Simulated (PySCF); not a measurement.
# Run report: Fe, atomic calculation

Fe, configuration 1s2 2s2 2p6 3s2 3p6 3d6 4s1 4p1, multiplicity 7. Computed at this level: unrestricted PBE0, aug-cc-pVTZ-DK, spin-free X2C-1e, Gaussian nucleus (PySCF).

**Input**
```python
from pyscf import gto, scf, dft, mp, cc
import basis_set_exchange as bse
mol = gto.M(atom="Fe 0 0 0", charge=0, spin=6, symmetry="D2h",
            basis=gto.basis.parse(bse.get_basis("aug-cc-pVTZ-DK", elements=["Fe"], fmt="nwchem")),
            nucmod="G")
mf = dft.UKS(mol, xc="PBE0").sfx2c1e()
mf.irrep_nelec = {'Ag': (6, 3), 'B1g': (1, 1), 'B2g': (1, 0), 'B3g': (1, 0), 'B1u': (3, 2), 'B2u': (2, 2), 'B3u': (2, 2)}
mf.kernel()
```

The script is an equivalent of what the driver set up; the driver started from orbitals of its own, so the log can be shorter than this script's would be, and it computed the properties (radii, ⟨L²⟩, response) afterwards. It held the occupations shell by shell, which the script's counts by irreducible representation don't always enforce.

Hardware: 1 CPU thread, shared host.

**Output (extracts)**
```
damping factor = 0
level_shift factor = 0
DIIS = <class 'pyscf.scf.diis.CDIIS'>
diis_start_cycle = 1
diis_space = 10
diis_damp = 0
SCF conv_tol = 1e-09
SCF conv_tol_grad = None
number electrons alpha = 16  beta = 10
XC functionals = PBE0
    C. Adamo and V. Barone.,  J. Chem. Phys. 110, 6158 (1999)
    M. Ernzerhof and G. E. Scuseria.,  J. Chem. Phys. 110, 5029 (1999)
cycle= 1 E= -1272.3096924116  delta_E= -0.0111  |g|= 0.0594  |ddm|= 0.872
cycle= 2 E= -1272.30927353145  delta_E= 0.000419  |g|= 0.0814  |ddm|= 0.291
cycle= 3 E= -1272.31053267441  delta_E= -0.00126  |g|= 0.00261  |ddm|= 0.108
cycle= 4 E= -1272.31053565366  delta_E= -2.98e-06  |g|= 0.00129  |ddm|= 0.0383
cycle= 5 E= -1272.31053609267  delta_E= -4.39e-07  |g|= 0.000118  |ddm|= 0.00977
cycle= 6 E= -1272.31053609666  delta_E= -3.99e-09  |g|= 5.84e-06  |ddm|= 0.000259
cycle= 7 E= -1272.31053609669  delta_E= -2.46e-11  |g|= 1.76e-06  |ddm|= 7.83e-05
converged SCF energy = -1272.31053609669  <S^2> = 12.001136  2S+1 = 7.0003246
```

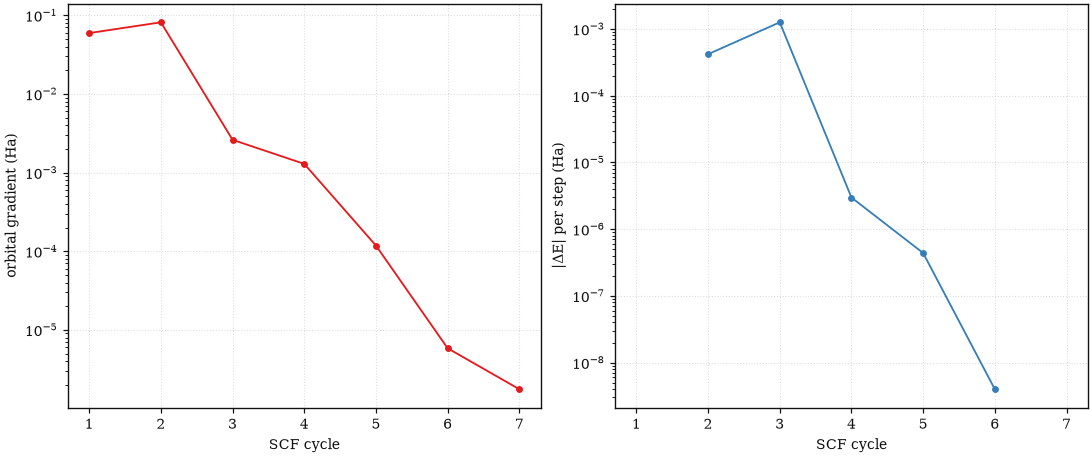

Convergence: orbital gradient and change of the energy from step to step (the smallest changes aren't drawn) against the SCF cycle. The residual falls almost steadily, with no more than small rises or pauses. It goes from 0.059 to 1.8×10⁻⁶ in 7 steps.

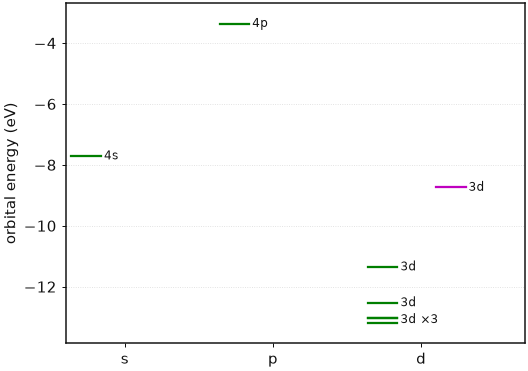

Orbital energies of the mean field, from the top down to −13.2 eV, by angular momentum, α spin at the left of each column and β at the right; ×n counts the orbitals under one label. Empty levels that the record names by l alone aren't drawn. The highest filled orbital is 4p α at −3.37 eV, the lowest empty one s β at −3.43 eV.

**Summary**

- outcome: converged
- total energy: −1272.3105 hartree
- ⟨S²⟩: 12.001
- ⟨L²⟩: 8.02
- SCF iterations: 7
- CPU time: 2.8 s (integrals apart)

**Notes**

This is not the ground configuration of the species. ⟨L²⟩ departs from that of the intended term, so the determinant mixes terms.
